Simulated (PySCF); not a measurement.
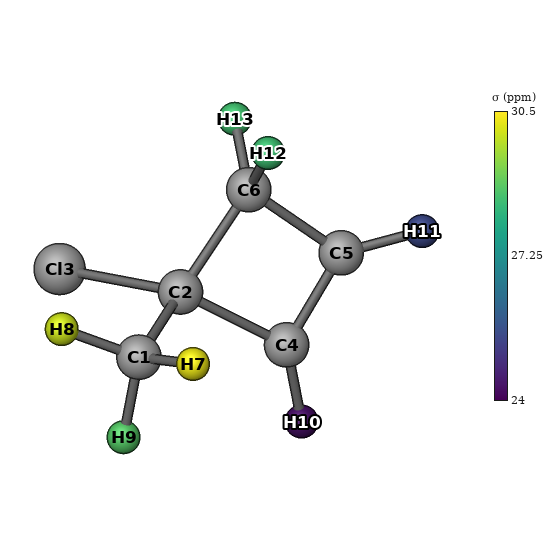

Atoms are coloured by their isotropic NMR shieldings (H only, the others grey). Geometry: a frame of a GFN2-xTB molecular-dynamics simulation, not a minimum. Method: GIAO PBE0/pcSseg-1 NMR shielding, non-relativistic, gas phase (PySCF 2.14.0).

List the isotropic NMR shieldings of the H atoms.

| atom | σ (ppm) |
| --- | --- |
| H7 | 30.28 |
| H8 | 29.99 |
| H9 | 28.78 |
| H10 | 24.33 |
| H11 | 25.47 |
| H12 | 28.52 |
| H13 | 28.55 |

Time and hardware: the PBE0/pcSseg-1 NMR shielding run behind this (13 atoms in its input) took 34 s of wall time on one thread (processor not recorded).
